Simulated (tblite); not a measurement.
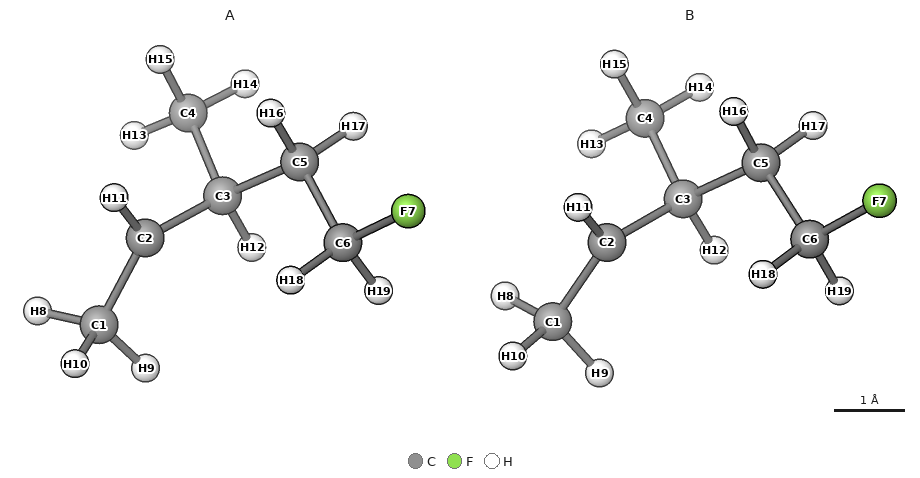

Two geometries of C6H12F (multiplicity 2), drawn at one scale. One is the start of a relaxation, the other its converged end. A ball-and-stick model, seen at a tilt.

These are results of tblite 0.8.0, GFN2-xTB geometry optimisation, gas phase, not measurements. 

Which one is relaxed?

Answer. Structure A is the relaxed one. The largest move after the best rigid fit is that of H10, 0.40 Å. Largest moves by element: H 0.40 Å, F 0.25 Å, C 0.15 Å. Some distances before and after: C1–C2 1.506 → 1.476 Å, C4–H13 1.109 → 1.087 Å, C6–F7 1.359 → 1.375 Å, C1–H10 1.081 → 1.091 Å. Bond angles that change, for instance: C1–C2–C3 119.6° → 123.0°, H16–C5–H17 105.1° → 108.1°, C3–C2–H11 120.4° → 117.9°. The energy falls by 6.28 kJ/mol in 91 geometry steps.

The GFN2-xTB geometry optimisation behind this (19 atoms in its input) took 0.51 s of wall time on one thread of Arm Neoverse V1, with a peak memory of 0.18 GiB. The host was shared with other jobs, which can slow a run.
